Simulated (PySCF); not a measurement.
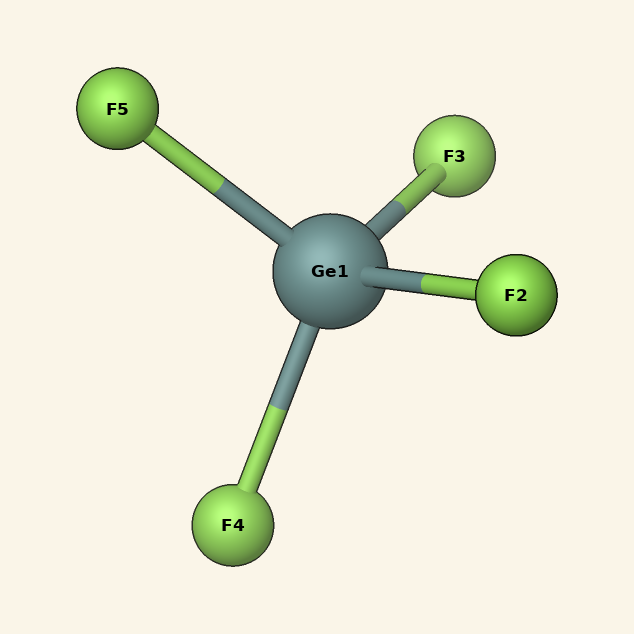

Atoms carry their numbers in the input. The geometry was computed by an optimisation with PBE0/def2-SVP.

**How are the neighbours of atom 1 arranged?**

Ge1 has 4 neighbours (F2 at 1.70, F3 at 1.70, F4 at 1.70, F5 at 1.70 Å); the arrangement is tetrahedral.

The run behind this (5 atoms in its input) needed 9.6 s on 4 threads (processor not recorded).
